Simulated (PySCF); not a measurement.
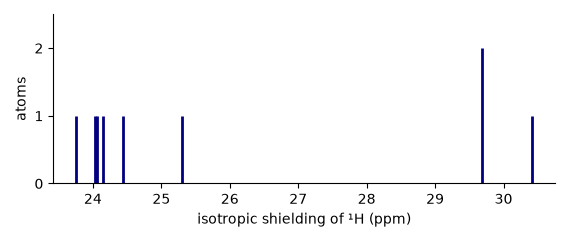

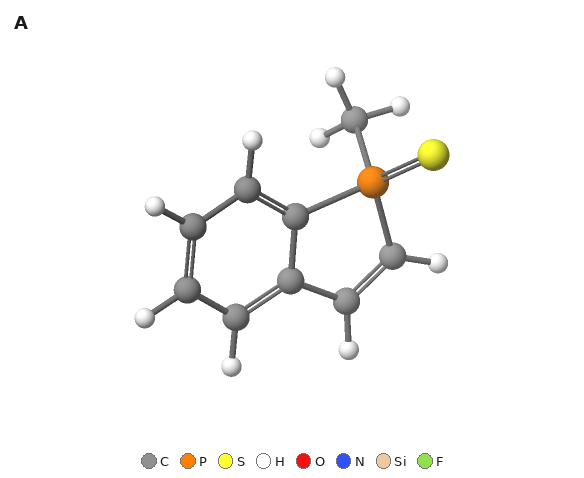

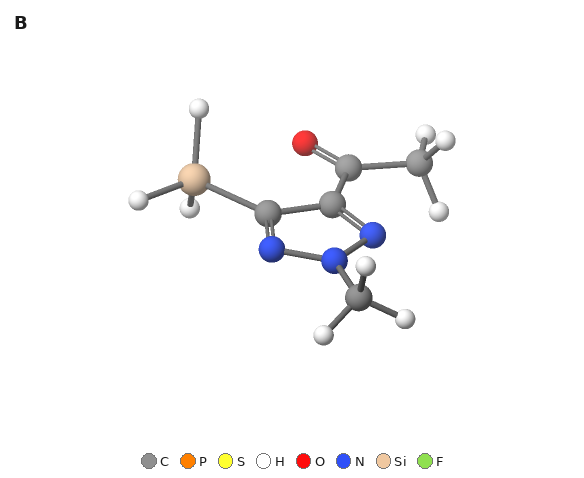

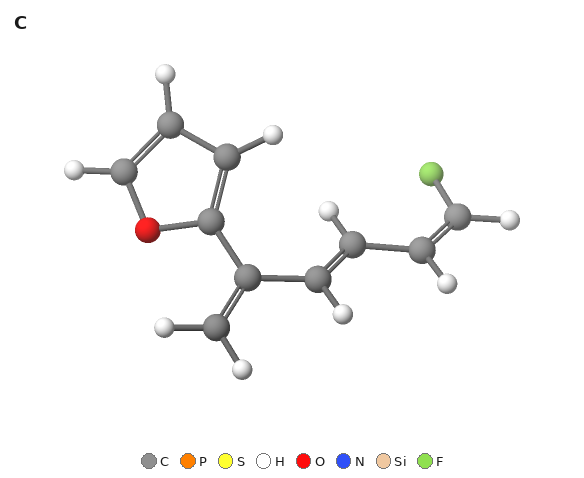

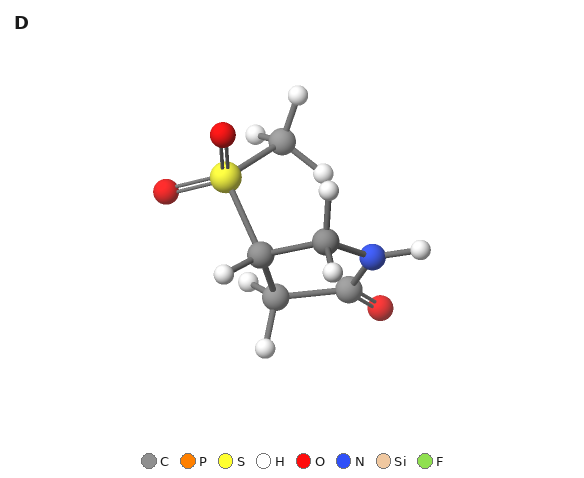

The sticks are computed shieldings of one of the molecules, for one fixed geometry (GFN2-xTB) with near-equal lines merged to their mean. Low shielding means a high chemical shift. Method: GIAO PBE0/pcSseg-1 NMR shielding, non-relativistic, gas phase (PySCF 2.14.0).

**Match the spectrum to a structure.**

A, `C[P@]1(=S)C=Cc2ccccc21`. Its 9 H atoms give lines at 23.75, 24.03, 24.07, 24.15, 24.44, 25.30, 29.69 (2 atoms), 30.42 ppm.

The geometry is semi-empirical. Around P, Si such bond lengths and angles can be off by a tenth of an ångström or more and by several degrees, and values that hang on the shape move with them.

Run times: 4 timed runs behind this (PBE0/pcSseg-1 NMR shielding; inputs of 19 to 21 atoms) needed 43 to 79 s of wall time each, on one thread of Arm Neoverse V1 or Arm Neoverse V2. The hosts were shared with other jobs.
